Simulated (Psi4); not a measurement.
**C4H14AuClP2 (SMILES C[PH](C)->[Au]([Cl])<-[PH](C)C): PBE/def2-TZVP (density fitting, core potential, sweep point 5)**

What is the vertical electron affinity of C4H14AuClP2 at PBE/def2-TZVP (density fitting, core potential, sweep point 5)? 

The calculation is run with Psi4 1.11.

4 further runs of the same task are left out: 4 set aside as unsound or not needed.

## 1. The structure to begin with

C4H14AuClP2 has 22 atoms, charge 0, and is taken as a singlet. SMILES: `C[PH](C)->[Au]([Cl])<-[PH](C)C`. Geometry: a GFN2-xTB relaxation, a rough one for these elements and not checked as a minimum. This is one conformer, not always the lowest.

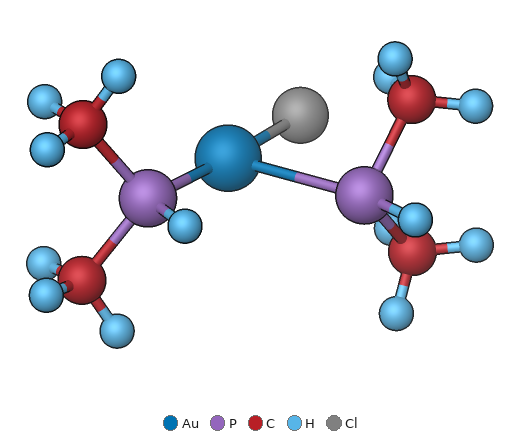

Viewed from a chosen angle; gold blue, phosphorus purple, carbon red, hydrogen blue, chlorine grey.

## 2. The energy at PBE/def2-TZVP (density fitting, core potential, sweep point 5)

input.dat reads:

```
memory 3300 mb

molecule mol {
  0 1
  Au     0.124600     0.013160    -1.372840
  P      1.851530     0.004650     0.076960
  C      2.970500    -1.430900     0.021010
  C      2.987360     1.427330     0.025970
  H      1.513970     0.004020     1.418780
  H      2.389690    -2.335410     0.198900
  H      3.760780    -1.342710     0.766880
  H      3.408150    -1.487360    -0.976700
  H      3.424690     1.483060    -0.971820
  H      2.417330     2.337690     0.208350
  H      3.777120     1.326550     0.770800
  P     -1.753940    -0.000710     0.776820
  C     -2.744280     1.392620     0.111020
  C     -2.732980    -1.395480     0.097210
  H     -2.350200    -0.009460     2.049630
  H     -2.372380     2.333040     0.515380
  H     -3.795700     1.266420     0.366370
  H     -2.625450     1.392860    -0.972340
  H     -2.614420    -1.383670    -0.986130
  H     -2.353280    -2.336870     0.491980
  H     -3.785330    -1.280530     0.353930
  Cl    -1.497770     0.021710    -2.970140
  units angstrom
  symmetry c1
}

set {
  basis def2-TZVP
  puream true
  scf_type df
  dft_radial_points 75
  dft_spherical_points 302
}

energy("pbe")
print_variables()
```

The run is started by

```
$ psi4 -i input.dat -o output.dat -n 1
```

output.dat:

```text
[...]
    !!!  WARNING: ECP capability is in beta. Please check occupations closely.  !!!
[...]
  Running in c1 symmetry.
[...]
  Nuclear repulsion =  798.121700728961173
[...]
  Multiplicity = 1
[...]
  Nalpha       = 52
  Nbeta        = 52
[...]
    Number of basis functions: 359
[...]
   @DF-RKS iter   1: -1437.69070116572584    2.87061e-01   4.66425e-03 ADIIS/DIIS
[...]
   @DF-RKS iter  10: -1438.98350716539744   -5.90986e-07   5.94971e-07 DIIS
[...]
    Orbital Energies [Eh]
    ---------------------
    Doubly Occupied:
       1A   -100.595650     2A    -76.347728     3A    -76.278675
       4A     -9.912134     5A     -9.912110     6A     -9.865421
       7A     -9.865357     8A     -9.109356     9A     -6.929583
      10A     -6.924222    11A     -6.923948    12A     -6.349596
      13A     -6.282321    14A     -4.565779    15A     -4.565711
      16A     -4.562761    17A     -4.499045    18A     -4.498661
      19A     -4.494099    20A     -4.017812    21A     -2.244753
      22A     -2.222945    23A     -2.221873    24A     -0.724619
      25A     -0.681812    26A     -0.671663    27A     -0.662414
      28A     -0.613625    29A     -0.554074    30A     -0.493921
      31A     -0.436353    32A     -0.422152    33A     -0.400130
      34A     -0.391449    35A     -0.391365    36A     -0.376697
[...]
  @DF-RKS Final Energy: -1438.98350716539744
   => Energetics <=
    Nuclear Repulsion Energy =            798.1217007289611729
    One-Electron Energy =               -3624.2930616663670662
    Two-Electron Energy =                1501.1017686840518763
    DFT Exchange-Correlation Energy =    -113.9139149120433103
    Empirical Dispersion Energy =           0.0000000000000000
    VV10 Nonlocal Energy =                  0.0000000000000000
    Total Energy =                      -1438.9835071653974410
[...]
 Multipole Moments:
 ------------------------------------------------------------------------------------
     Multipole            Electronic (a.u.)      Nuclear  (a.u.)        Total (a.u.)
 ------------------------------------------------------------------------------------
 L = 1.  Multiply by 2.5417464519 to convert [e a0] to [Debye]
 Dipole X            :         25.8029916          -23.8539978            1.9489938
 Dipole Y            :          0.6951931           -0.7093244           -0.0141313
 Dipole Z            :        -75.1587595           77.0282420            1.8694826
 Magnitude           :                                                    2.7006928
[...]
```

Wall time 58 s (1 thread of Intel Xeon Platinum 8488C (Sapphire Rapids), shared host); peak memory 2.7 GiB.

## 3. The doublet anion at the same level

c4h14auclp2.inp reads:

```
memory 3300 mb

molecule {
  -1 2
  Au     0.124600     0.013160    -1.372840
  P      1.851530     0.004650     0.076960
  C      2.970500    -1.430900     0.021010
  C      2.987360     1.427330     0.025970
  H      1.513970     0.004020     1.418780
  H      2.389690    -2.335410     0.198900
  H      3.760780    -1.342710     0.766880
  H      3.408150    -1.487360    -0.976700
  H      3.424690     1.483060    -0.971820
  H      2.417330     2.337690     0.208350
  H      3.777120     1.326550     0.770800
  P     -1.753940    -0.000710     0.776820
  C     -2.744280     1.392620     0.111020
  C     -2.732980    -1.395480     0.097210
  H     -2.350200    -0.009460     2.049630
  H     -2.372380     2.333040     0.515380
  H     -3.795700     1.266420     0.366370
  H     -2.625450     1.392860    -0.972340
  H     -2.614420    -1.383670    -0.986130
  H     -2.353280    -2.336870     0.491980
  H     -3.785330    -1.280530     0.353930
  Cl    -1.497770     0.021710    -2.970140
  symmetry c1
}

set globals {
  basis def2-TZVP
  reference uks
  puream true
  scf_type df
  dft_radial_points 75
  dft_spherical_points 302
  maxiter 100
}

energy("pbe")
```

The run is started by

```
$ psi4 -n 1 c4h14auclp2.inp c4h14auclp2.out
```

c4h14auclp2.out:

```text
[...]
    !!!  WARNING: ECP capability is in beta. Please check occupations closely.  !!!
[...]
  Running in c1 symmetry.
[...]
  Nuclear repulsion =  798.121700728961173
[...]
  Multiplicity = 2
[...]
  Nalpha       = 53
  Nbeta        = 52
[...]
    Number of basis functions: 359
[...]
   @DF-UKS iter   1: -1437.48045875318667    4.97304e-01   4.87758e-03 ADIIS/DIIS
[...]
   @DF-UKS iter  11: -1438.96070461785712   -1.02842e-07   9.84120e-07 DIIS
[...]
   @S^2 Observed:                7.512815395E-01
[...]
    Orbital Energies [Eh]
    ---------------------
    Alpha Occupied:
       1A   -100.452218     2A    -76.187693     3A    -76.143781
       4A     -9.760822     5A     -9.760391     6A     -9.735979
       7A     -9.735955     8A     -8.966119     9A     -6.785999
      10A     -6.781157    11A     -6.780900    12A     -6.187827
      13A     -6.146132    14A     -4.404410    15A     -4.403766
      16A     -4.401254    17A     -4.363176    18A     -4.362466
      19A     -4.357824    20A     -3.853821    21A     -2.081409
      22A     -2.059814    23A     -2.055882    24A     -0.572872
      25A     -0.545541    26A     -0.535335    27A     -0.515146
      28A     -0.485763    29A     -0.400884    30A     -0.362952
      31A     -0.287445    32A     -0.273908    33A     -0.260905
      34A     -0.252549    35A     -0.249118    36A     -0.247552
[...]
  @DF-UKS Final Energy: -1438.96070461785712
   => Energetics <=
    Nuclear Repulsion Energy =            798.1217007289611729
    One-Electron Energy =               -3639.4539493491665780
    Two-Electron Energy =                1516.4721305879993452
    DFT Exchange-Correlation Energy =    -114.1005865856510582
    Empirical Dispersion Energy =           0.0000000000000000
    VV10 Nonlocal Energy =                  0.0000000000000000
    Total Energy =                      -1438.9607046178571181
[...]
 Multipole Moments:
 ------------------------------------------------------------------------------------
     Multipole            Electronic (a.u.)      Nuclear  (a.u.)        Total (a.u.)
 ------------------------------------------------------------------------------------
 L = 1.  Multiply by 2.5417464519 to convert [e a0] to [Debye]
 Dipole X            :         24.8753916          -23.8539978            1.0213938
 Dipole Y            :          0.7131680           -0.7093244            0.0038436
 Dipole Z            :        -76.1327326           77.0282420            0.8955094
 Magnitude           :                                                    1.3583804
[...]
```

It took 93 s on 1 thread of Intel Xeon Platinum 8488C (Sapphire Rapids), shared host; peak memory 2.7 GiB.

## 4. Results

At PBE/def2-TZVP (density fitting, core potential, sweep point 5):

| quantity | value |
| --- | --- |
| singlet C4H14AuClP2: total energy | -1438.98351 Eh |
| singlet C4H14AuClP2: dipole moment | 6.86 D |
| singlet C4H14AuClP2: HOMO energy | -4.85 eV |
| singlet C4H14AuClP2: LUMO energy | -1.27 eV |
| singlet C4H14AuClP2: HOMO–LUMO gap | 3.58 eV |
| doublet anion: total energy | -1438.96070 Eh |
| doublet anion: HOMO energy (highest over α and β) | 2.46 eV |
| doublet anion: LUMO energy (lowest over α and β) | 2.66 eV |
| doublet anion: ⟨S²⟩ | 0.751 |
| vertical electron affinity (to the doublet anion) | -0.620 eV |

In words: The anion lies 0.62 eV (59.9 kJ/mol) above the neutral: the electron isn't bound at this level, and such a value depends on the basis. Without diffuse functions anions come out too high. The HOMO (doublet anion) lies at positive energy, 2.46 eV, as semi-local functionals often give for anions; only total energies tell whether the electron is bound.
